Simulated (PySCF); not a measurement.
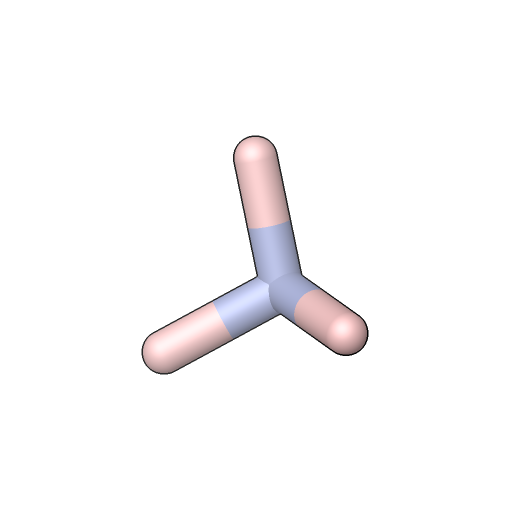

Figure made from data computed with PySCF.

A stick model of a molecule. Every bond is drawn as one stick, whatever its order. Colours: nitrogen light blue, hydrogen pink.

Q: Which formula does it have?

A: NH3, 4 atoms: 1 nitrogen and 3 hydrogen.

Q: How many atoms are distinct by symmetry?

A: 2: 1 N, 3 H.

Q: Which point group does it belong to?

A: C3v.

A run of the PBE0-D4/def2-TZVP relaxation behind this (4 atoms in its input) took 2.7 s of wall time on 4 threads of Intel Xeon Platinum 8488C. The host was shared with other jobs.
